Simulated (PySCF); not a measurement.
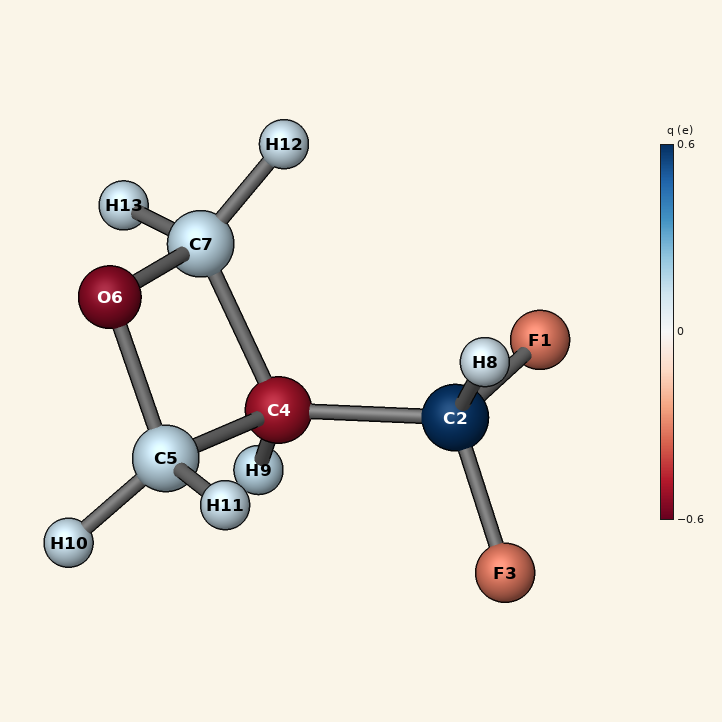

Atoms are coloured by their Mulliken charges. The computed structure is the end point of a PBE0-D3(BJ)/def2-SVP optimisation. No frequency run is at hand to confirm it as a minimum. Level of theory: PBE0/pcSseg-1 in acetonitrile (IEF-PCM) (PySCF 2.14.0).

**Which atom carries the highest charge (most positive or least negative)?**

C2 (0.59 e).

**And the lowest?**

O6 (−0.54 e).

Give the Mulliken charges atom by atom.

```
atom  value (e)
  F1      −0.32
  C2       0.59
  F3      −0.32
  C4      −0.50
  C5       0.15
  O6      −0.54
  C7       0.15
  H8       0.11
  H9       0.16
 H10       0.13
 H11       0.13
 H12       0.13
 H13       0.13
```

Mulliken values depend strongly on the basis set and can even reverse the polarity of a bond.

Cost: the PBE0/pcSseg-1 NMR shielding run behind this (13 atoms in its input) took 35 s of wall time on one thread (processor not recorded).
